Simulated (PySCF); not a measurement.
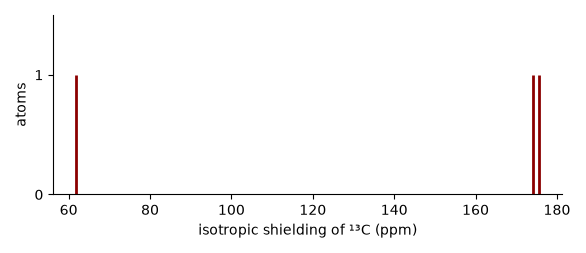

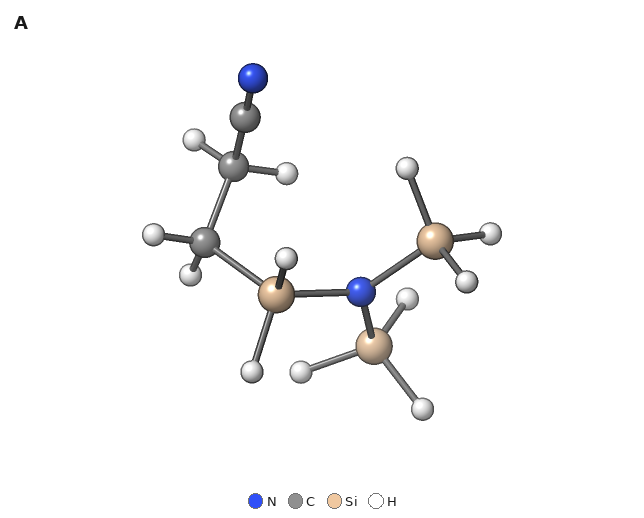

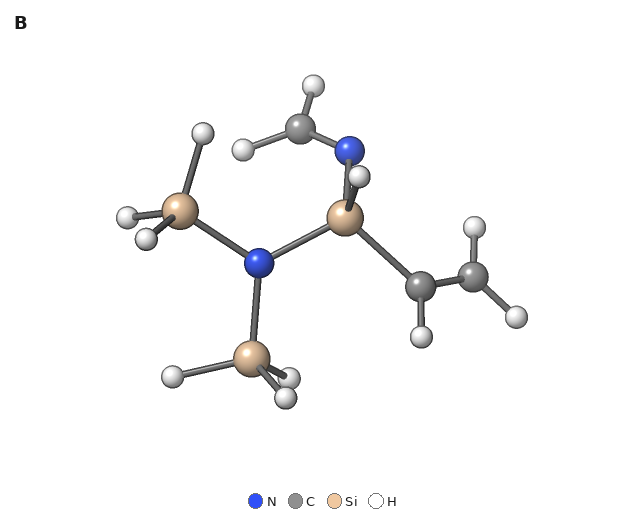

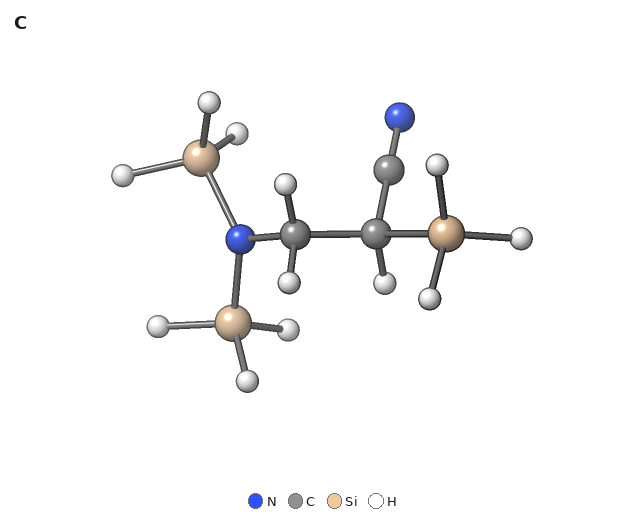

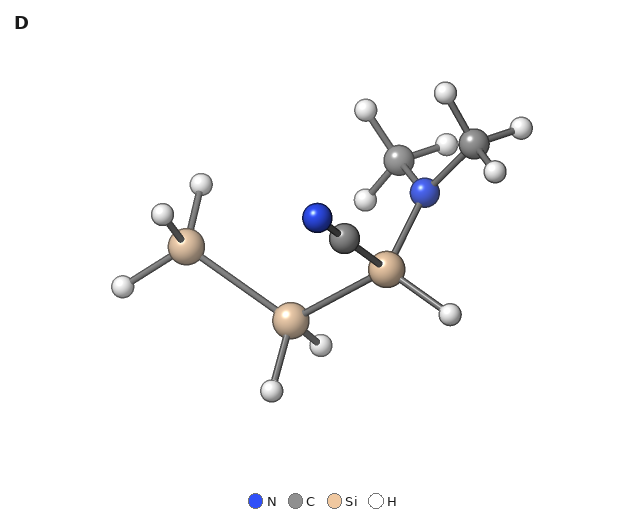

The sticks are computed shieldings of one of the molecules, for one fixed geometry (GFN2-xTB) with near-equal lines merged to their mean. Low shielding means a high chemical shift. Method: GIAO PBE0/pcSseg-1 NMR shielding, non-relativistic, gas phase (PySCF 2.14.0).

### Which molecule gives this pattern?

A, `N#CCC[SiH2]N([SiH3])[SiH3]`. Its 3 C atoms give lines at 61.9, 174.2, 175.6 ppm.

The geometry is semi-empirical. Around Si such bond lengths and angles can be off by a tenth of an ångström or more and by several degrees, and values that hang on the shape move with them.

Timing: 4 timed runs behind this (PBE0/pcSseg-1 NMR shielding; inputs of 20 atoms) took 44 to 53 s of wall time each, on one thread of Intel Xeon Platinum 8488C. The hosts were shared with other jobs.
